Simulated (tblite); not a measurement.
C$_{7}$H$_{10}$S: molecular dynamics

The run: molecular dynamics of C$_{7}$H$_{10}$S. Method and program: GFN2-xTB Langevin dynamics, gas phase (tblite 0.8.0).

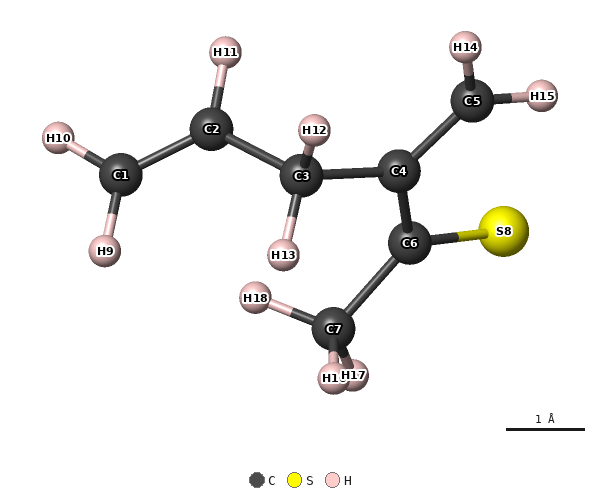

Figure 1. The starting structure (ball-and-stick view, seen at a tilt; atoms are numbered from 1 in the order of the input).

Summary:

- outcome: finished
- mean temperature over the second half: 281 K
- trajectory: 41 frames kept, 1000 fs
- hardware: 1 CPU thread, shared host
- wall time: 14 s
- peak memory: 0.18 GiB

Input:
```
{"job": {"kind": "md", "xc": "GFN2-xTB", "basis": "xTB", "temperature": 300, "steps": 2000, "every": 50}, "charge": 0, "multiplicity": 1}
C     -1.727211     1.504885     1.185236
C     -1.257573     0.273079     1.124630
C     -0.999341    -0.481038    -0.147133
C      0.398417    -1.052931    -0.155651
C      0.595519    -2.357305     0.064648
C      1.522041    -0.152497    -0.377049
C      1.255008     1.251903    -0.798226
S      3.072678    -0.639671    -0.168549
H     -1.965635     2.069290     0.297350
H     -1.906001     2.000744     2.124022
H     -1.031763    -0.274333     2.030560
H     -1.709108    -1.310693    -0.205292
H     -1.167227     0.167334    -1.007672
H     -0.223381    -3.035354     0.232486
H      1.587167    -2.776504     0.077351
H      0.705098     1.269956    -1.739871
H      2.192155     1.787236    -0.926868
H      0.650397     1.762216    -0.048289
```

The first line tells a small driver script what to run in tblite; the rest is the geometry in Å.

Run as:
```bash
OMP_NUM_THREADS=1 python <driver script> task.json out
```

What the program printed:
```
t/fs     T/K      E/eV
    0.0   254.5   -632.75986
   25.0   186.3   -632.43526
   50.0   232.5   -632.46698
   75.0   182.5   -632.38601
  100.0   142.0   -632.27810
  125.0   208.6   -632.31627
  150.0   206.3   -632.30462
  175.0   158.4   -632.31565
  200.0   221.0   -632.34209
  225.0   241.1   -632.21744
  250.0   304.4   -632.04595
  275.0   319.8   -631.92837
  300.0   373.4   -632.20874
  325.0   282.0   -631.97847
  350.0   341.3   -632.26301
  375.0   339.8   -632.25029
  400.0   317.7   -632.16299
  425.0   279.5   -632.17762
  450.0   259.8   -632.12422
  475.0   314.5   -632.33900
  500.0   279.2   -632.30327
  525.0   268.8   -632.18694
  550.0   271.2   -632.08169
  575.0   298.2   -632.09574
  600.0   403.5   -632.27115
  625.0   284.2   -632.08440
  650.0   258.3   -632.11198
  675.0   195.6   -631.99160
  700.0   309.8   -632.19535
  725.0   330.6   -632.14956
  750.0   161.5   -632.02261
  775.0   278.0   -632.32488
  800.0   295.6   -632.17060
  825.0   305.1   -632.24836
  850.0   226.5   -632.03348
  875.0   311.9   -632.11907
  900.0   282.2   -632.03249
  925.0   332.4   -632.10010
  950.0   197.0   -632.03478
  975.0   327.7   -632.04317
 1000.0   290.9   -631.97674
```

Trajectory as extended XYZ (Å, eV, eV/Å), 6 of the 41 frames kept, from step=0 to step=40:
```
18
Properties=species:S:1:pos:R:3:forces:R:3 step=0 time_fs=0.0 energy=-632.75986 temperature=254.5
C    -1.7272    1.5049    1.1852   -0.0013   0.0008   0.0013
C    -1.2576    0.2731    1.1246   -0.0031   0.0061   0.0018
C    -0.9993   -0.4810   -0.1471    0.0002   0.0014   0.0009
C     0.3984   -1.0529   -0.1557   -0.0009  -0.0020  -0.0009
C     0.5955   -2.3573    0.0646    0.0019  -0.0025  -0.0005
C     1.5220   -0.1525   -0.3770   -0.0046  -0.0015  -0.0016
C     1.2550    1.2519   -0.7982   -0.0011   0.0018  -0.0013
S     3.0727   -0.6397   -0.1685   -0.0005   0.0005   0.0017
H    -1.9656    2.0693    0.2974    0.0014  -0.0047   0.0017
H    -1.9060    2.0007    2.1240   -0.0024  -0.0030  -0.0012
H    -1.0318   -0.2743    2.0306    0.0036   0.0039   0.0001
H    -1.7091   -1.3107   -0.2053   -0.0036  -0.0001   0.0038
H    -1.1672    0.1673   -1.0077    0.0032   0.0036  -0.0042
H    -0.2234   -3.0354    0.2325    0.0018  -0.0011  -0.0006
H     1.5872   -2.7765    0.0774    0.0016  -0.0018  -0.0008
H     0.7051    1.2700   -1.7399    0.0043   0.0013  -0.0010
H     2.1922    1.7872   -0.9269    0.0030  -0.0013  -0.0017
H     0.6504    1.7622   -0.0483   -0.0036  -0.0014   0.0026
18
Properties=species:S:1:pos:R:3:forces:R:3 step=8 time_fs=200.0 energy=-632.34209 temperature=221.0
C    -1.8979    0.6069    1.8849   -0.4626   0.4805   1.1139
C    -1.0485   -0.2983    1.4605   -0.6922  -0.4610  -0.4098
C    -1.0424   -0.7942    0.0339    1.1748   0.8523  -0.4606
C     0.3589   -1.2218   -0.3139   -0.0534  -0.2540   0.1666
C     0.6466   -2.4931   -0.5211    0.1925  -1.8479   0.0415
C     1.4001   -0.2191   -0.4868    0.0985   0.0584  -0.2743
C     0.9353    1.1492   -0.9578    0.8170  -1.1037  -0.9271
S     2.9836   -0.6521   -0.2490   -0.8628   0.7247  -0.1833
H    -2.6191    1.0419    1.2078    0.0957   0.2312   0.2451
H    -1.9258    0.8820    2.9660   -0.0941  -0.0651  -1.2012
H    -0.4415   -0.7904    2.1930    0.5309  -0.2465  -0.1234
H    -1.7667   -1.5713   -0.1828   -0.0218  -0.1725   0.2984
H    -1.1793    0.0187   -0.6869   -0.8576   0.1431   0.4049
H    -0.0560   -3.3238   -0.4725   -0.2020   0.5478   0.1090
H     1.6334   -2.8836   -0.7119    0.1989   0.4289  -0.1823
H     0.2020    1.0921   -1.7933    0.4609  -0.1499   0.5763
H     1.8010    1.6880   -1.3220    0.1160   0.2426   0.0518
H     0.4974    1.6558   -0.1386   -0.4388   0.5910   0.7545
18
Properties=species:S:1:pos:R:3:forces:R:3 step=16 time_fs=400.0 energy=-632.16299 temperature=317.7
C    -1.4996    0.3537    1.7539   -1.5244   1.8819   0.5643
C    -0.8922   -0.7532    1.5231    0.6621  -2.2451  -1.9197
C    -0.7391   -1.2759    0.0715    0.6051   0.8893   1.4323
C     0.6922   -1.5578   -0.2439    0.9341   1.5695   0.4096
C     1.0804   -2.7791   -0.5119    1.3490  -0.9514  -0.3120
C     1.7483   -0.4750   -0.2502   -1.4679  -0.0899  -0.7109
C     1.2443    0.8982   -0.6268   -0.1183  -1.3476  -1.8717
S     3.2731   -0.8484    0.0619    1.0637   0.0740   0.2566
H    -2.0331    0.9223    1.0004    0.4569   0.1275   0.0516
H    -1.6175    0.6790    2.7647   -0.1749   0.3483   0.3325
H    -0.5974   -1.3933    2.3344    0.5457  -0.1115  -0.0787
H    -1.2747   -2.2022    0.0107   -0.5048  -0.3028  -0.3096
H    -1.0837   -0.4982   -0.5944   -0.5282  -0.0346  -0.2092
H     0.3679   -3.5542   -0.6000   -0.3101  -0.7389   0.0155
H     2.1403   -3.0230   -0.6639   -0.6861   0.0644  -0.0721
H     0.6779    0.7941   -1.5972    0.1265  -0.0426   0.9208
H     1.9292    1.7020   -0.8573    0.5133  -0.1958   0.7195
H     0.5764    1.0489    0.1702   -0.9418   1.1053   0.7811
18
Properties=species:S:1:pos:R:3:forces:R:3 step=24 time_fs=600.0 energy=-632.27115 temperature=403.5
C    -1.6415    0.0639    1.7753   -0.4413  -0.1057  -0.1475
C    -1.1107   -1.0900    1.4065    0.0648   0.8065  -0.6817
C    -0.7202   -1.4077   -0.0334   -1.3059  -0.5403   0.8010
C     0.7227   -1.6887   -0.1099    0.6554   0.3663   0.1144
C     1.2102   -2.9317   -0.1989   -1.1053   0.6876  -0.4387
C     1.5499   -0.4761   -0.0726   -0.6582  -0.8951  -1.0454
C     1.0970    0.7241   -0.7844   -2.2682   0.0484  -0.8500
S     3.0272   -0.3916    0.5032    2.0714  -0.4308   1.2014
H    -1.9744    0.7472    1.0146    0.1402   0.3314  -0.0970
H    -1.9206    0.3663    2.7799    0.2359  -0.4080  -0.1927
H    -0.8566   -1.8281    2.1154    0.3221  -0.6452   0.6255
H    -1.2536   -2.3017   -0.3390   -0.2913  -0.3115  -0.0112
H    -1.0461   -0.6130   -0.6681   -0.1007   0.5384  -0.4457
H     0.5190   -3.7316   -0.4640    0.5134   0.0540   0.4795
H     2.2527   -3.0664   -0.1828    0.8310  -0.4442  -0.0707
H     0.8893    0.6060   -1.8867    0.0419  -0.2303   1.0949
H     1.7996    1.4873   -0.6793    1.2526   1.1527   0.0716
H     0.1832    1.0789   -0.2798    0.0421   0.0257  -0.4077
18
Properties=species:S:1:pos:R:3:forces:R:3 step=32 time_fs=800.0 energy=-632.17060 temperature=295.6
C    -1.9885   -0.0036    1.5607    1.2966  -0.3465   0.3486
C    -1.1045   -0.9907    1.3374   -0.4328   1.4908   0.9770
C    -0.7512   -1.4758   -0.0545   -0.6844  -1.4238   1.7187
C     0.6961   -1.6809   -0.1516    2.3707  -2.3301  -0.6734
C     1.2708   -2.9204   -0.4022   -1.0798   2.6375   0.9437
C     1.5470   -0.5096   -0.0084    0.5215   0.3104  -0.3643
C     1.0484    0.7926   -0.5161   -2.3924   0.9943   0.5589
S     3.0195   -0.5912    0.7061   -0.0870  -0.0324  -0.0445
H    -2.4210    0.3948    0.6909   -0.9282   0.5863  -0.7431
H    -2.1829    0.5690    2.4898    0.2121  -1.0493  -0.6517
H    -0.5311   -1.3267    2.2039   -0.0814  -0.4114  -0.5282
H    -1.2662   -2.4243   -0.2238   -0.0114  -0.2279   0.0391
H    -1.0940   -0.8228   -0.7864   -0.6753   1.3684  -1.1844
H     0.6627   -3.7847   -0.4926   -0.3136  -0.4036  -0.1337
H     2.3311   -3.0581   -0.3982    0.1788   0.1199  -0.1495
H     0.6299    0.8345   -1.5389    0.5834  -0.5336   0.2338
H     1.6415    1.6840   -0.3664    0.8232  -0.3590  -0.0362
H     0.1222    1.0508    0.0943    0.7000  -0.3899  -0.3108
18
Properties=species:S:1:pos:R:3:forces:R:3 step=40 time_fs=1000.0 energy=-631.97674 temperature=290.9
C    -1.6895    0.2236    1.5217    1.3232  -2.4117  -1.9905
C    -1.1486   -0.9785    1.1403   -1.5043   1.6398   1.1933
C    -0.8078   -1.4451   -0.2672   -0.5135   0.7342   1.1831
C     0.5770   -1.8953   -0.1900    2.1635  -0.4947   1.1163
C     1.0014   -3.1565    0.0187   -1.1850  -0.6086  -1.2336
C     1.5246   -0.7938    0.0390    0.6072  -0.2633  -1.2949
C     1.2783    0.5247   -0.6537    0.4205  -0.2396   0.9668
S     2.8939   -1.0636    0.9089   -0.3535   0.3927  -0.1576
H    -1.7541    0.9517    0.7175   -0.2683   0.1529   0.4395
H    -2.0723    0.4718    2.4873    0.2372  -0.0796   0.1333
H    -1.0332   -1.8059    1.8572   -0.0724   0.5843  -0.1989
H    -1.5017   -2.2129   -0.4567   -0.7539  -1.2922  -0.4332
H    -0.9129   -0.7108   -1.0322   -0.2793   0.7179  -0.4078
H     0.2541   -3.9664   -0.1305    0.6889   0.5315   0.2908
H     2.0386   -3.4819    0.0349   -0.4239   0.3976   0.2822
H     1.2731    0.5953   -1.7231    0.3013  -0.8781  -0.7651
H     2.1122    1.1684   -0.3458   -0.7866   0.3342   0.2572
H     0.2494    0.7937   -0.4215    0.3989   0.7826   0.6190
```

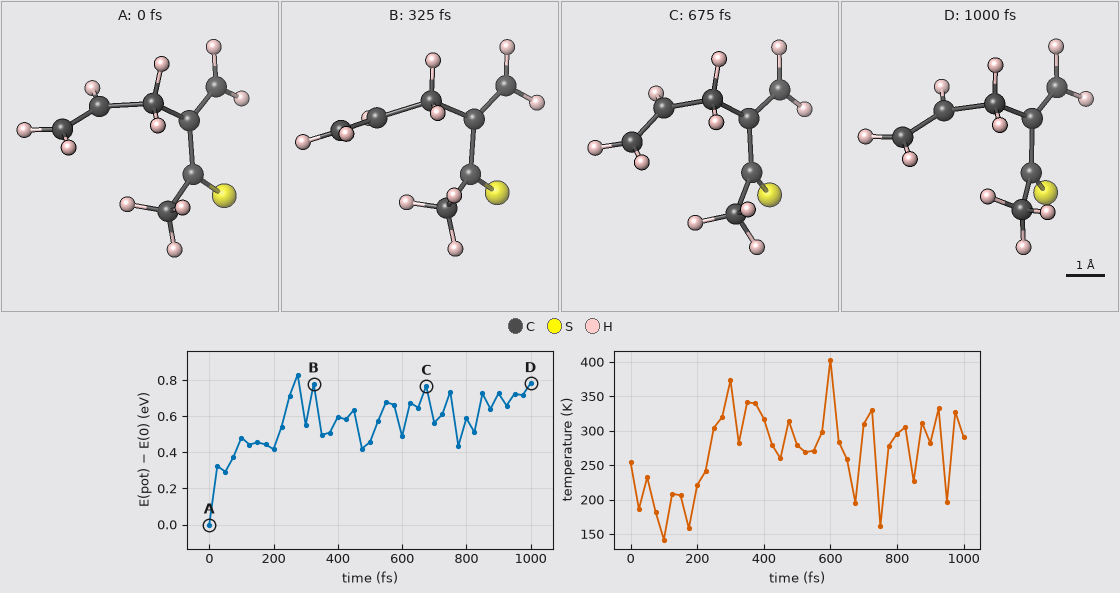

Figure 2. Frames of the molecular dynamics (ball-and-stick, seen at a tilt) above the curves, on which the letters mark them. The trajectory kept here has 41 frames over 1000 fs. The temperature starts at 254 K, ranges from 142 to 404 K and averages 281 K over the second half. The potential energy ends 0.783 eV above its first value. After an unweighted best fit of the last frame on the first, the root-mean-square displacement is 0.36 Å, and H18 has moved furthest (0.84 Å).

Hardware used: one thread of Arm Neoverse V1. The machine was shared with other jobs.
